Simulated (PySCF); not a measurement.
## C$_{5}$H$_{8}$O: geometry relaxation

System: C$_{5}$H$_{8}$O, SMILES C=CCCC=O.
Method: PBE0-D3(BJ)/def2-SVP geometry optimisation from a GFN2-xTB Hessian, gas phase (PySCF 2.14.0).

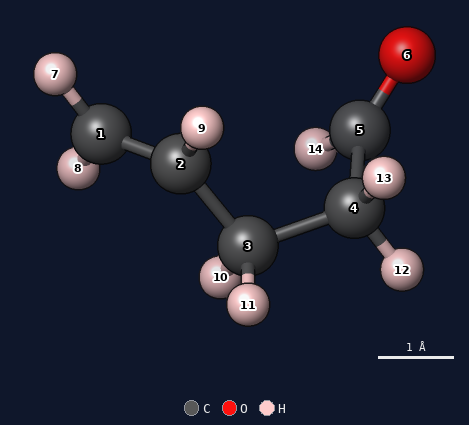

**Figure 1.** The structure as given in the input (ball-and-stick view, seen at a tilt; atoms are numbered from 1 in the order of the input). Bond lengths as drawn: C–C 1.32 to 1.53 Å, C–H 1.08 to 1.11 Å and C–O 1.20 Å.

### Input file
```
{"job": {"kind": "geom", "xc": "PBE0", "basis": "def2-SVP", "d3": "d3bj", "grid": 1, "maxiter": 40}, "charge": 0, "multiplicity": 1}
C      1.793574     1.034412    -0.465431
C      0.879078     0.141113    -0.789971
C      0.346463    -0.903363     0.141208
C     -1.171484    -0.764432     0.306153
C     -1.536286     0.554156     0.922598
O     -2.441450     1.258172     0.576909
H      2.145596     1.771881    -1.165776
H      2.235460     1.063213     0.517490
H      0.449882     0.134137    -1.783307
H      0.833962    -0.817694     1.114457
H      0.564909    -1.895075    -0.264187
H     -1.536550    -1.545504     0.979946
H     -1.683366    -0.871680    -0.651717
H     -0.880466     0.840192     1.769659
```

The first line tells a small driver script what to run in PySCF; the rest is the geometry in Å.

Run on 1 CPU thread, shared host.

Launched with:
```bash
OMP_NUM_THREADS=1 python <driver script> task.json out
```

### Output
```
step      E/eV     max force
  0     -7347.70158   0.8334
  1     -7347.74400   0.1640
  2     -7347.74567   0.0885
  3     -7347.74666   0.0498
  4     -7347.74624   0.1147
  5     -7347.74662   0.0143
```

### Trajectory as extended XYZ (Å, eV, eV/Å), 6 frames, from step=0 to step=5
```
14
Properties=species:S:1:pos:R:3:forces:R:3 step=0 energy=-7347.70158
C     1.7936    1.0344   -0.4654    0.2430   0.2880  -0.0120
C     0.8791    0.1411   -0.7900   -0.2760  -0.6970   0.3640
C     0.3465   -0.9034    0.1412   -0.4190   0.3520  -0.3060
C    -1.1715   -0.7644    0.3062    0.4500   0.1290  -0.0080
C    -1.5363    0.5542    0.9226   -0.1090  -0.2010  -0.2160
O    -2.4414    1.2582    0.5769   -0.2180   0.1650  -0.0820
H     2.1456    1.7719   -1.1658    0.1680   0.4280  -0.4510
H     2.2355    1.0632    0.5175    0.2270  -0.0220   0.5930
H     0.4499    0.1341   -1.7833   -0.1770   0.0690  -0.5360
H     0.8340   -0.8177    1.1145    0.2140  -0.0560   0.3040
H     0.5649   -1.8951   -0.2642    0.0890  -0.3300  -0.0140
H    -1.5366   -1.5455    0.9799   -0.1740  -0.2840   0.1950
H    -1.6834   -0.8717   -0.6517   -0.2600  -0.0190  -0.2280
H    -0.8805    0.8402    1.7697    0.2440   0.1770   0.3960
14
Properties=species:S:1:pos:R:3:forces:R:3 step=1 energy=-7347.74400
C     1.8183    1.0448   -0.4936    0.0690   0.0250   0.0710
C     0.9255    0.1075   -0.8148   -0.0610   0.0620  -0.1390
C     0.3403   -0.8899    0.1352    0.0750  -0.1150   0.0100
C    -1.1725   -0.7388    0.2919   -0.1280  -0.0690  -0.0050
C    -1.5701    0.5415    0.9789   -0.0180   0.1060   0.0310
O    -2.5037    1.2320    0.6706    0.0800  -0.0900   0.0090
H     2.1935    1.7549   -1.2378   -0.0170  -0.0410   0.0580
H     2.2129    1.1344    0.5285   -0.0490  -0.0040  -0.1340
H     0.5532    0.0627   -1.8516    0.0470  -0.0070   0.1500
H     0.8300   -0.7966    1.1215   -0.0220  -0.0100  -0.0450
H     0.5551   -1.9142   -0.2234   -0.0160   0.0890   0.0340
H    -1.5617   -1.5655    0.9215    0.0360   0.0880  -0.0630
H    -1.7019   -0.7923   -0.6751    0.0320   0.0030   0.0800
H    -0.9195    0.8189    1.8563   -0.0290  -0.0370  -0.0580
14
Properties=species:S:1:pos:R:3:forces:R:3 step=2 energy=-7347.74567
C     1.8432    1.0326   -0.4790   -0.0340  -0.0260  -0.0280
C     0.8978    0.1455   -0.7923    0.0200   0.0440  -0.0300
C     0.3395   -0.8896    0.1325    0.0250  -0.0120   0.0840
C    -1.1743   -0.7620    0.3110    0.0030   0.0140  -0.0290
C    -1.5772    0.5469    0.9347    0.0090   0.0220   0.0380
O    -2.5139    1.2138    0.5895    0.0130   0.0040   0.0200
H     2.1982    1.7713   -1.2022   -0.0050  -0.0090  -0.0050
H     2.3011    1.0504    0.5141    0.0190   0.0060   0.0510
H     0.4620    0.1694   -1.7988   -0.0050  -0.0020  -0.0390
H     0.8414   -0.8196    1.1139   -0.0190  -0.0050  -0.0300
H     0.5624   -1.8974   -0.2569   -0.0010  -0.0140  -0.0110
H    -1.5350   -1.5591    0.9859   -0.0020  -0.0250   0.0130
H    -1.7202   -0.8715   -0.6390    0.0080   0.0040  -0.0080
H    -0.9258    0.8688    1.7945   -0.0300  -0.0030  -0.0270
14
Properties=species:S:1:pos:R:3:forces:R:3 step=3 energy=-7347.74666
C     1.8243    1.0403   -0.4822    0.0070   0.0110  -0.0100
C     0.9084    0.1269   -0.8043   -0.0060  -0.0210   0.0220
C     0.3408   -0.8942    0.1325   -0.0130   0.0160  -0.0110
C    -1.1731   -0.7522    0.3033    0.0230   0.0020   0.0050
C    -1.5667    0.5475    0.9531    0.0230  -0.0280  -0.0030
O    -2.4964    1.2292    0.6207   -0.0370   0.0330  -0.0050
H     2.1879    1.7674   -1.2123    0.0030   0.0050  -0.0080
H     2.2475    1.0936    0.5255    0.0110   0.0030   0.0280
H     0.5067    0.1149   -1.8249   -0.0120  -0.0010  -0.0340
H     0.8378   -0.8156    1.1142    0.0050  -0.0010   0.0090
H     0.5573   -1.9076   -0.2456    0.0020  -0.0110  -0.0040
H    -1.5462   -1.5591    0.9601   -0.0080  -0.0160   0.0080
H    -1.7119   -0.8370   -0.6526   -0.0100   0.0020  -0.0150
H    -0.9172    0.8454    1.8204    0.0120   0.0060   0.0180
14
Properties=species:S:1:pos:R:3:forces:R:3 step=4 energy=-7347.74624
C     1.8160    1.0445   -0.4821    0.0010  -0.0060   0.0210
C     0.9172    0.1153   -0.8103    0.0000   0.0070  -0.0150
C     0.3403   -0.8968    0.1309   -0.0030   0.0010  -0.0130
C    -1.1727   -0.7455    0.2977   -0.0150  -0.0040  -0.0050
C    -1.5625    0.5483    0.9629   -0.0730   0.0550  -0.0240
O    -2.5064    1.2252    0.6558    0.0880  -0.0680   0.0280
H     2.1874    1.7637   -1.2167    0.0020   0.0010   0.0060
H     2.2164    1.1201    0.5359   -0.0170  -0.0070  -0.0450
H     0.5380    0.0821   -1.8415    0.0140   0.0050   0.0430
H     0.8346   -0.8149    1.1141    0.0010   0.0000  -0.0010
H     0.5530   -1.9139   -0.2403   -0.0010   0.0050   0.0010
H    -1.5549   -1.5582    0.9439    0.0010   0.0090  -0.0060
H    -1.7103   -0.8162   -0.6611    0.0030  -0.0010   0.0090
H    -0.8969    0.8460    1.8187   -0.0010   0.0030   0.0020
14
Properties=species:S:1:pos:R:3:forces:R:3 step=5 energy=-7347.74662
C     1.8223    1.0421   -0.4849    0.0010   0.0010  -0.0020
C     0.9135    0.1211   -0.8074   -0.0030   0.0010  -0.0010
C     0.3402   -0.8934    0.1329    0.0030  -0.0060  -0.0020
C    -1.1735   -0.7485    0.2993   -0.0040   0.0000   0.0030
C    -1.5668    0.5461    0.9608    0.0120  -0.0060   0.0050
O    -2.5015    1.2273    0.6406   -0.0110   0.0070  -0.0020
H     2.1907    1.7630   -1.2192   -0.0010  -0.0020   0.0030
H     2.2346    1.1081    0.5275    0.0010   0.0000   0.0020
H     0.5228    0.0973   -1.8332   -0.0010   0.0000  -0.0010
H     0.8344   -0.8106    1.1162    0.0000  -0.0010  -0.0020
H     0.5569   -1.9095   -0.2389   -0.0020   0.0040  -0.0010
H    -1.5523   -1.5609    0.9473    0.0020   0.0040  -0.0030
H    -1.7100   -0.8231   -0.6595    0.0000   0.0020   0.0030
H    -0.9120    0.8405    1.8264    0.0020  -0.0040  -0.0010
```

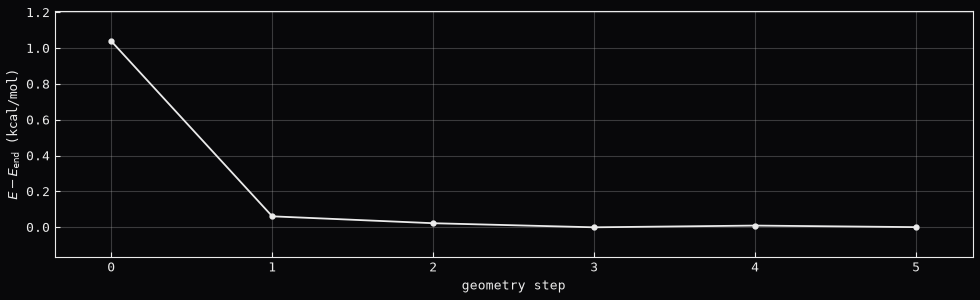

**Figure 2.** Progress of the relaxation, step by step (steps are counted from 0).

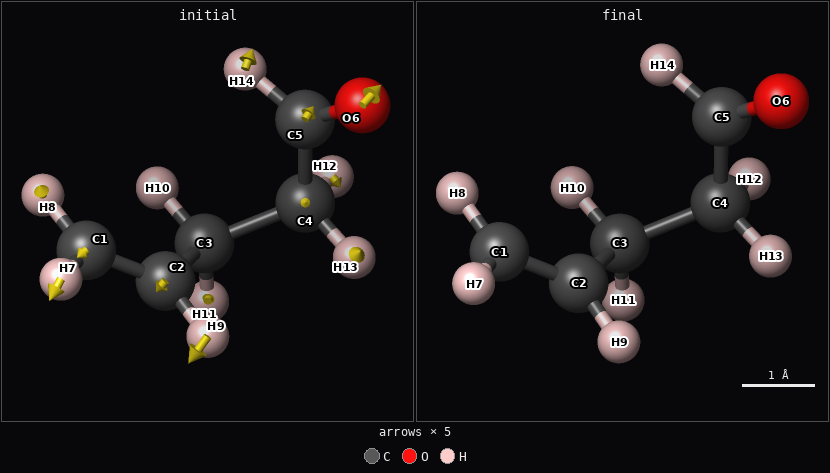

**Figure 3.** Before (left) and after (right) the relaxation, at one scale (ball-and-stick view, seen at an oblique angle). The yellow arrows give the displacements, magnified 5 times. The largest move after the best rigid fit is that of H9, 0.096 Å. Largest moves by element: H 0.096 Å, O 0.093 Å, C 0.049 Å. Distances before and after: C1–H8 1.078 → 1.095 Å, C1–H7 1.076 → 1.093 Å, C5–H14 1.109 → 1.125 Å, C1–C2 1.319 → 1.333 Å. Over 5 geometry steps the energy falls by 1.04 kcal/mol. The largest force component goes from 0.7 to 0.012 eV/Å. (Atoms are counted from 1 in the order of the input.)

### Summary

```json
{"quantity": "outcome", "value": "converged"}
{"quantity": "total energy", "value": "−270.024710 hartree"}
{"quantity": "wall time", "value": "26 s"}
{"quantity": "peak memory", "value": "0.48 GiB"}
```

Hardware used: one thread of Arm Neoverse V2. The machine was shared with other jobs.
